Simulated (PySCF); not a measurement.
# NMR shielding calculation of C₆H₅F₂N

- system: C₆H₅F₂N
- method: GIAO PBE0/pcSseg-1 NMR shielding, non-relativistic, gas phase (PySCF 2.14.0)

Some settings of this run were made unusual or wrong on purpose. The geometry comes from this level: GFN2-xTB. Figures and captions count atoms from 1; the log counts them from 0 in places.

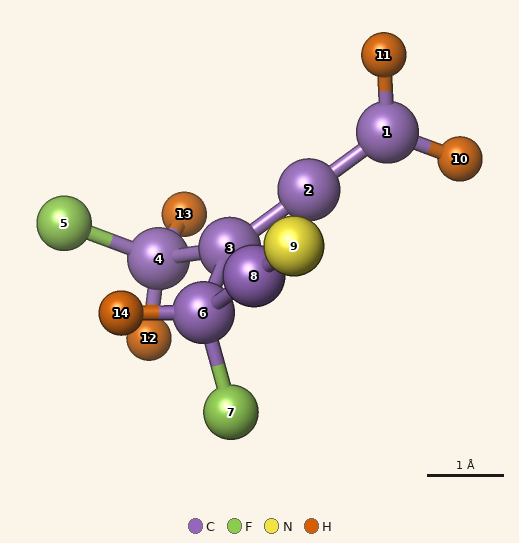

The structure as given in the input (ball-and-stick view, seen at an oblique angle; atoms are numbered from 1 in the order of the input). Bond lengths as drawn: C–C 1.29 to 1.52 Å, C–F 1.38 to 1.39 Å, C–H 1.08 to 1.10 Å and C–N 1.14 Å.

### Input file
```
{"job": {"kind": "nmr", "xc": "PBE0", "basis": "pcSseg-1", "pop": false, "scf": {"level_shift": 2.0, "max_cycle": 75}}, "charge": 0, "multiplicity": 1}
C      2.137439    -0.881005     0.620099
C      1.059526    -0.285893     0.235678
C     -0.031973     0.309185    -0.153855
C     -0.077209     1.752423    -0.577718
F     -0.866329     2.474642     0.291306
C     -1.359012    -0.421367    -0.229551
F     -1.643747    -0.739328    -1.550128
C     -1.337096    -1.632054     0.572584
N     -1.307224    -2.578559     1.209629
H      2.786611    -1.383574    -0.078008
H      2.428909    -0.904278     1.657170
H     -0.532639     1.854380    -1.569828
H      0.918617     2.202437    -0.562012
H     -2.176552     0.232519     0.112468
```

The first line tells a small driver script what to run in PySCF; the rest is the geometry in Å.

Hardware: 1 CPU thread, shared host.

Command:
```bash
OMP_NUM_THREADS=1 python <driver script> task.json out
```

### What the program printed
```
final grid: 128312 points
cycle   1  E = -484.6820453665  dE =  1.957e+00  |g| = 1.691e+00  |ddm| = 3.507e+00
cycle   2  E = -485.2575754897  dE = -5.755e-01  |g| = 5.978e-01  |ddm| = 7.724e-01
cycle   3  E = -485.3387709386  dE = -8.120e-02  |g| = 3.513e-01  |ddm| = 3.875e-01
cycle   4  E = -485.3683387350  dE = -2.957e-02  |g| = 2.495e-01  |ddm| = 2.608e-01
cycle   5  E = -485.3835354243  dE = -1.520e-02  |g| = 1.826e-01  |ddm| = 1.750e-01
cycle   6  E = -485.3913849996  dE = -7.850e-03  |g| = 1.366e-01  |ddm| = 1.271e-01
cycle   7  E = -485.3957526493  dE = -4.368e-03  |g| = 1.034e-01  |ddm| = 9.259e-02
cycle   8  E = -485.3981548684  dE = -2.402e-03  |g| = 8.171e-02  |ddm| = 7.074e-02
cycle   9  E = -485.3996014686  dE = -1.447e-03  |g| = 6.500e-02  |ddm| = 5.464e-02
cycle  10  E = -485.4005058243  dE = -9.044e-04  |g| = 5.110e-02  |ddm| = 4.301e-02
[... 41 cycles left out ...]
cycle  52  E = -485.4021332055  dE = -2.277e-09  |g| = 1.007e-04  |ddm| = 3.499e-05
cycle  53  E = -485.4021332072  dE = -1.737e-09  |g| = 8.812e-05  |ddm| = 3.059e-05
cycle  54  E = -485.4021332085  dE = -1.333e-09  |g| = 7.719e-05  |ddm| = 2.678e-05
cycle  55  E = -485.4021332095  dE = -1.019e-09  |g| = 6.762e-05  |ddm| = 2.342e-05
cycle  56  E = -485.4021332103  dE = -7.780e-10  |g| = 5.929e-05  |ddm| = 2.053e-05
cycle  57  E = -485.4021332109  dE = -5.971e-10  |g| = 5.199e-05  |ddm| = 1.796e-05
cycle  58  E = -485.4021332114  dE = -4.648e-10  |g| = 4.550e-05  |ddm| = 1.570e-05
cycle  59  E = -485.4021332117  dE = -3.537e-10  |g| = 3.983e-05  |ddm| = 1.374e-05
cycle  60  E = -485.4021332120  dE = -2.697e-10  |g| = 3.490e-05  |ddm| = 1.203e-05
cycle  61  E = -485.4021332122  dE = -2.066e-10  |g| = 3.061e-05  |ddm| = 1.053e-05
level shift removed, Fock matrix diagonalised once more
converged SCF energy = -485.4021332122

GIAO shielding tensors (ppm)
atom      isotropic    diamagn.    paramagn.     s11        s22        s33       span
  0 C      101.104     264.220    -163.116      7.502    124.551    171.259    163.757
  1 C      -36.059     260.717    -296.775    -61.456    -49.816      3.096     64.552
  2 C       82.916     260.790    -177.874      9.194     91.780    147.775    138.580
  3 C      102.734     237.706    -134.972     69.394     84.507    154.301     84.908
  4 F      416.059     472.381     -56.322    383.283    404.637    460.258     76.974
  5 C      107.501     238.629    -131.128     75.192     94.931    152.378     77.187
  6 F      380.341     471.900     -91.559    347.484    379.165    414.373     66.890
  7 C       67.449     263.056    -195.607    -48.938    -43.916    295.202    344.139
  8 N      -49.268     339.187    -388.455   -213.727   -200.129    266.051    479.778
  9 H       26.135      30.163      -4.027     24.312     24.490     29.604      5.291
 10 H       26.008      30.553      -4.545     24.081     24.480     29.463      5.382
 11 H       26.222      27.306      -1.083     22.391     26.824     29.452      7.060
 12 H       26.368      28.227      -1.859     22.115     26.721     30.269      8.154
 13 H       25.758      27.281      -1.523     23.644     25.208     28.422      4.778
```

### Outcome

| quantity | value |
| --- | --- |
| outcome | converged |
| total energy | −485.402133 hartree |
| HOMO | −8.58 eV |
| LUMO | −1.04 eV |
| dipole moment | 3.39 D |
| isotropic shielding, C | −36.1 to 107.5 ppm |
| isotropic shielding, F | 380.3 to 416.1 ppm |
| isotropic shielding, N | −49.3 ppm |
| isotropic shielding, H | 25.8 to 26.4 ppm |
| wall time | 62 s |
| peak memory | 0.81 GiB |

Some settings of this run were drawn to be unusual or wrong. It converged; results that depend on the unusual settings are not reference values.

Hardware: one thread of Arm Neoverse V2. The machine was shared with other jobs.
